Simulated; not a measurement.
# Into the barrier: RuAl/MgO/TaN

The density of states of RuAl/MgO/TaN, layer by layer along the current (PBE). Dotted lines bound the barrier, the dashed one is the Fermi level; the scale's end colour stands for higher values too. The parts are RuAl B2 (001), MgO rock salt (001) and TaN rock salt (001). To fit on one net, parts of the stack are strained in the plane by up to 3.9 %. Spin–orbit coupling is left out. The stack stands between vacuum, so its outermost layers are free surfaces.

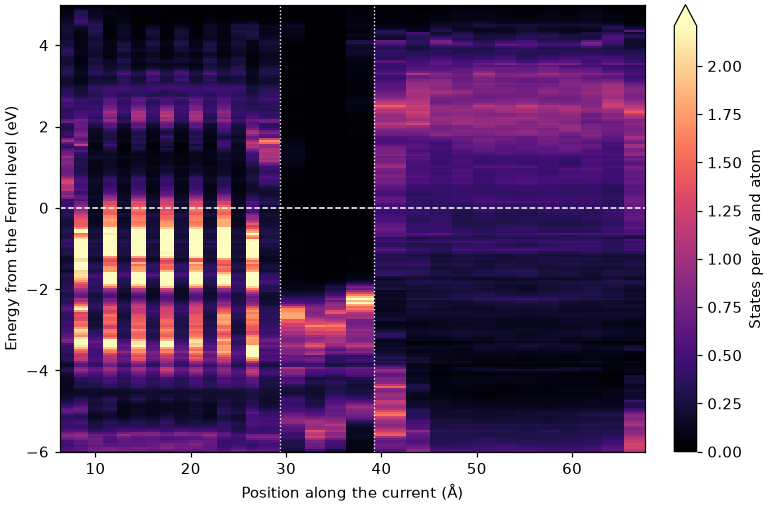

Within 0.15 eV of the Fermi level the layers inside the left electrode have 0.52 to 1.5 (Ru) and 0.11 to 0.17 (Al) states per eV and atom and those inside the right one about 0.38; the barrier's first layer has 0.012 (Mg/O), its last one 0.0050 (Mg/O), and those between them 0.00029 to 0.00042. States of a metal reach a little way into an insulator beside it; here few of them are left in the middle.

Values given without a source come from calculations.

Run time: 12 min on 4 threads of Arm Neoverse V1, shared host (SCF, transmission and DOS, PBE, Mg4Ta12Al8Ru7N12O4, 47 atoms, k-mesh 10×10×1, cutoff 420 eV).
